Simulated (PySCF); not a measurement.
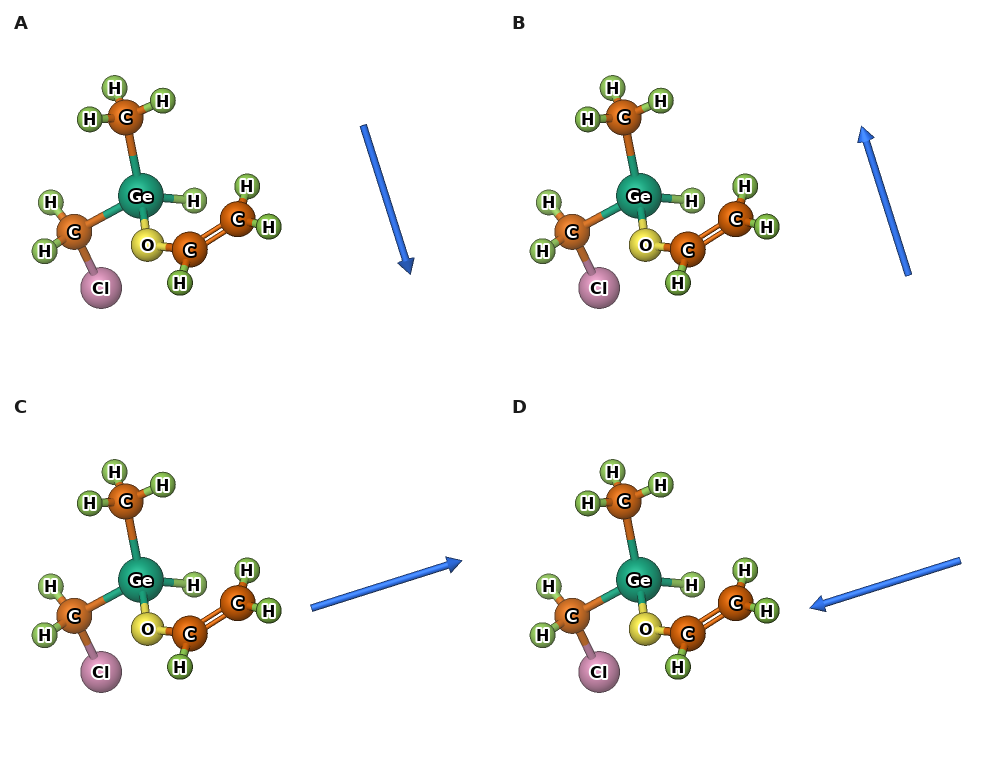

The same molecule four times, each with an arrow. The geometry was computed by an optimisation with GFN2-xTB. No frequency run is at hand to confirm it as a minimum. Properties computed with B3LYP/def2-SVPD, gas phase (PySCF 2.14.0).

Which arrow points along the dipole moment, from the negative to the positive end?

Answer. B. The dipole moment is 2.76 D.

The geometry is semi-empirical. Around Ge such bond lengths and angles can be off by a tenth of an ångström or more and by several degrees, and values that hang on the shape move with them.

Cost: the TDDFT B3LYP/def2-SVPD run behind this (16 atoms in its input) took 67 s of wall time on one thread of Arm Neoverse V1, with a peak memory of 0.96 GiB. The host was shared with other jobs.
